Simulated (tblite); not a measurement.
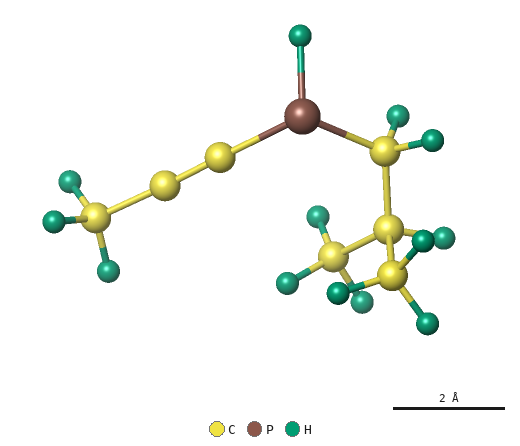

This is the input geometry for a relaxation of C7H13P. The picture is a ball-and-stick view, seen at a tilt.

All numbers below come from GFN2-xTB geometry optimisation, gas phase in tblite 0.8.0.

```xyz
21

C     3.6942    0.2192   -0.2310
C     2.4147   -0.1811    0.3976
C     1.3962   -0.5294    0.9494
P    -0.1247   -1.0364    1.7511
C    -1.5529   -0.9999    0.6592
C    -1.6474    0.0493   -0.3788
C    -0.5580    0.1237   -1.4032
C    -1.9152    1.3732    0.3219
H     4.2901   -0.6718   -0.5589
H     4.3421    0.7511    0.5152
H     3.4665    0.8352   -1.1064
H     0.0265   -2.4325    2.2328
H    -2.4863   -0.9306    1.2977
H    -1.6436   -2.0075    0.1580
H    -2.5902   -0.1471   -0.9599
H    -1.0543    0.5344   -2.3172
H     0.1795    0.8844   -1.1040
H    -0.1476   -0.8443   -1.7012
H    -2.5244    1.1087    1.2145
H    -2.5736    1.9848   -0.3101
H    -1.0005    1.9337    0.5729
```

Question: What does the optimiser find from here?

Answer: The largest move after the best rigid fit is that of H12, 1.20 Å. By element the largest moves are H 1.20 Å, P 0.93 Å, C 0.77 Å. Among the contacts that change: P4–H12 1.485 → 1.408 Å, P4–C5 1.798 → 1.874 Å, C5–C6 1.479 → 1.530 Å, C5–H13 1.133 → 1.095 Å. Among the angles between lasting bonds that change: C3–P4–H12 108.9° → 93.9°, C3–P4–C5 113.4° → 99.3°, C5–P4–H12 107.3° → 93.5°. Among other motions, groups turn about C6–C8 by about 25°, C6–C7 by about 25°. Over 182 geometry steps the energy falls by 128.9 kJ/mol.

The structure at the end:

```xyz
21

C     3.8746   -0.4227   -0.3228
C     2.6067   -0.3475    0.3681
C     1.5417   -0.3408    0.9323
P     0.0168   -0.1206    1.7924
C    -1.1434   -0.9399    0.5693
C    -1.7549    0.0320   -0.4419
C    -0.6688    0.7209   -1.2610
C    -2.6241    1.0668    0.2661
H     4.1772   -1.4626   -0.4495
H     4.6394    0.1018    0.2504
H     3.7893    0.0438   -1.3047
H     0.1707   -1.2902    2.5605
H    -1.9441   -1.3956    1.1610
H    -0.6034   -1.7388    0.0530
H    -2.3886   -0.5505   -1.1235
H    -1.1102    1.3597   -2.0229
H    -0.0469    1.3346   -0.6100
H    -0.0301   -0.0125   -1.7490
H    -3.4271    0.5844    0.8198
H    -3.0656    1.7527   -0.4533
H    -2.0185    1.6421    0.9653
```

After the run, drawn alike:

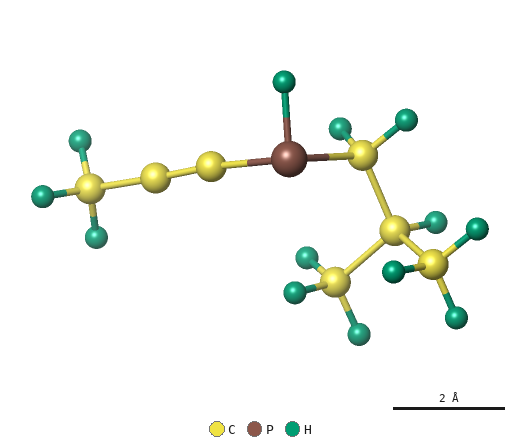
